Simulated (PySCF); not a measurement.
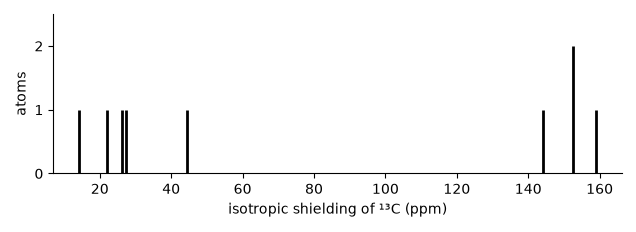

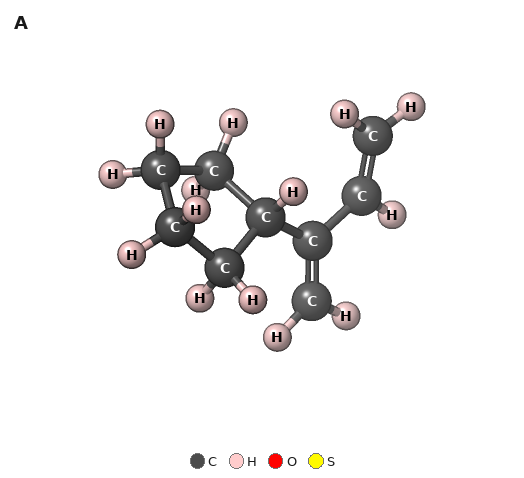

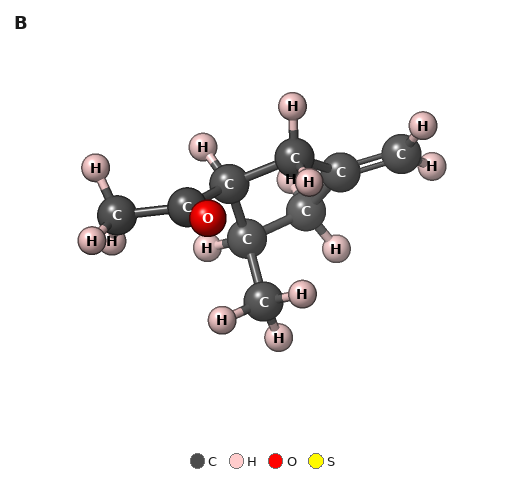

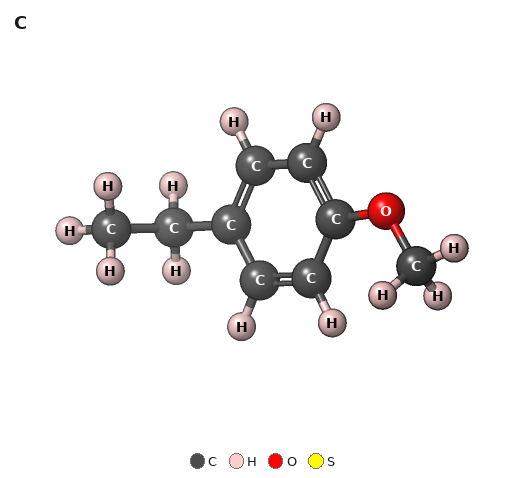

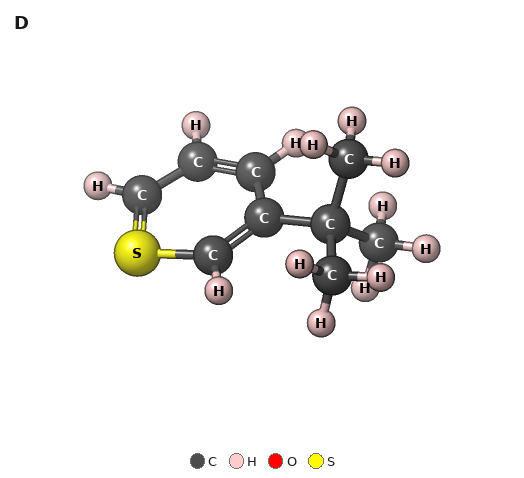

The sticks are computed shieldings of one of the molecules, for one fixed geometry (GFN2-xTB) with near-equal lines merged to their mean. Low shielding means a high chemical shift. Method: GIAO PBE0/pcSseg-1 NMR shielding, non-relativistic, gas phase (PySCF 2.14.0).

Question: Which molecule gives this pattern?

Answer: D, `CC(C)(C)c1ccc[s+]c1`. Its 9 C atoms give lines at 14.2, 22.0, 26.4, 27.3, 44.5, 144.2, 152.6 (2 atoms), 159.0 ppm.

Time and hardware: 4 timed runs behind this (PBE0/pcSseg-1 NMR shielding; inputs of 22 to 24 atoms) needed 49 to 59 s of wall time each, on one thread (processor not recorded).
